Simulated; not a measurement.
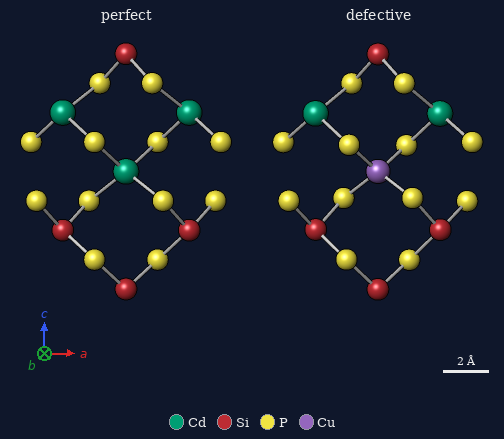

Left: perfect CdSiP2. Right: the same region with one point defect, after relaxing the atoms in a supercell of 64 sites. The picture is a ball-and-stick view of the atoms within 5.4 Å of one point, in a slice 5.0 Å thick across the line of sight, seen along the b axis.

Computed with DFT, PBEsol, PAW, plane waves. (plane-wave cutoff 420 eV; k-point mesh 1 × 1 × 1; mesh shifted by (0.25, 0.25, 0.25); no spin polarisation) Fermi-Dirac smearing of 0.01 eV. A uniform background neutralises the charged cell. The axes drawn are those of the host's conventional cell.

**What kind of defect was made?**

A cadmium atom is replaced by copper.

The charge state of the cell is −1.

**What does the relaxation do around it?**

In the host the Cd atom has 4 P at 2.54 Å; the Cu atom ends with 4 P at 2.30 to 2.32 Å. Of the host's atoms, a phosphorus atom moves furthest from its site, by 0.24 Å.

Limits of the set-up: the cell is charged, on a uniform background, and energies carry no finite-size correction.

The PBEsol relaxation behind this (64 atoms in its input) took 6.8 s (wall time) on one NVIDIA GB300 GPU, with 8 threads of Arm Neoverse V2. The machine was shared with other jobs. The program was a development build.
